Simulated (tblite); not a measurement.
**Frequency calculation of C2H9N2Si2**

The run: frequency calculation of C2H9N2Si2, multiplicity 2. Method and program: GFN2-xTB harmonic vibrations, gas phase (tblite 0.8.0).

It belongs to a series of runs on one base structure; here: H added to sp C.

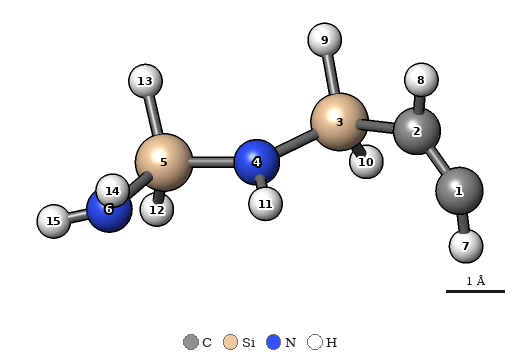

Fig. 1: The structure (ball-and-stick view, seen at a tilt; atoms are numbered from 1 in the order of the input). Bond lengths as drawn: C–C 1.29 Å, C–H 1.07 to 1.08 Å, C–Si 1.93 Å, H–N 1.01 Å, H–Si 1.46 to 1.47 Å and N–Si 1.72 to 1.73 Å.

**Summary**

| quantity | value |
| --- | --- |
| outcome | converged |
| total energy | −492.5758 eV |
| zero-point energy | 63.7230 kcal/mol |
| hardware | 1 CPU thread, shared host |
| peak memory | 0.18 GiB |

**Input file**
```
{"job": {"kind": "ir", "xc": "GFN2-xTB", "basis": "xTB"}, "charge": 0, "multiplicity": 2}
C      2.958668    -1.415630    -0.960448
C      2.541365    -0.866594     0.125266
Si     1.350577     0.645920     0.234751
N     -0.238798    -0.014063     0.126484
Si    -1.752447     0.803401     0.346213
N     -2.925972    -0.444357     0.153116
H      2.826485    -1.223567    -2.003776
H      2.833871    -1.251052     1.094218
H      1.497904     1.287506     1.542049
H      1.651446     1.589745    -0.848618
H     -0.311690    -0.876295    -0.390731
H     -2.050678     1.778890    -0.704314
H     -1.671028     1.457388     1.657628
H     -2.818191    -1.287174     0.695495
H     -3.895926    -0.176129     0.140961
```

The first line tells a small driver script what to run in tblite; the rest is the geometry in Å.

Run as:
```bash
OMP_NUM_THREADS=1 python <driver script> task.json out
```

**The program's output**
```
mode    cm-1     km/mol
  1     -35.0      0.16
  2      31.3      0.95
  3      64.0      0.57
  4     101.3      0.66
  5     182.2      3.41
  6     204.3      3.14
  7     241.4     13.03
  8     268.2      6.38
  9     357.0     68.98
 10     486.5     43.47
 11     519.9     11.62
 12     524.6     67.05
 13     539.1      9.51
 14     574.0    298.32
 15     594.6     15.49
 16     619.2     43.45
 17     699.2    537.23
 18     721.7    106.06
 19     736.2     83.51
 20     789.6     83.16
 21     807.5    184.65
 22     809.8    105.57
 23     851.4    304.28
 24     897.6    134.72
 25     918.9     40.74
 26     986.5    317.39
 27    1149.7      5.11
 28    1190.2    382.85
 29    1527.2     52.61
 30    1710.3      5.66
 31    2191.4    109.35
 32    2205.3    624.30
 33    2241.1    305.07
 34    2249.1    301.78
 35    2993.3     32.56
 36    3140.3     51.28
 37    3464.2      0.21
 38    3472.5      4.76
 39    3514.2      1.33
```

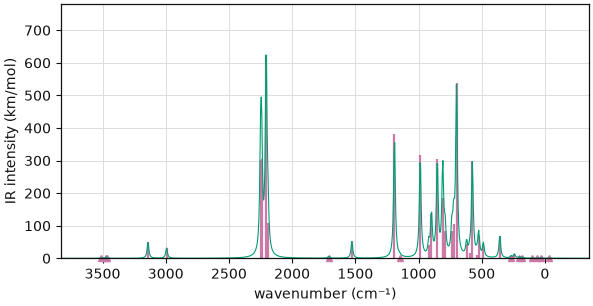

Fig. 2: Harmonic infrared spectrum, unscaled: sticks (degenerate modes added up, dark ones marked on the axis) with a Lorentzian envelope of 16 cm⁻¹ full width, scaled to the tallest stick; imaginary modes are drawn at negative wavenumbers. 39 modes from 35i to 3514 cm⁻¹, 1 imaginary beyond 8i (35i cm⁻¹): not a clean minimum; so soft a mode can be a shallow saddle, an incomplete relaxation or noise of the force constants. The strongest line is at 2205 cm⁻¹ (624 km/mol).

Run time: the GFN2-xTB harmonic vibrations run behind this (15 atoms in its input) needed 0.49 s on one thread of Arm Neoverse V1. The machine was shared, so the time is rough.
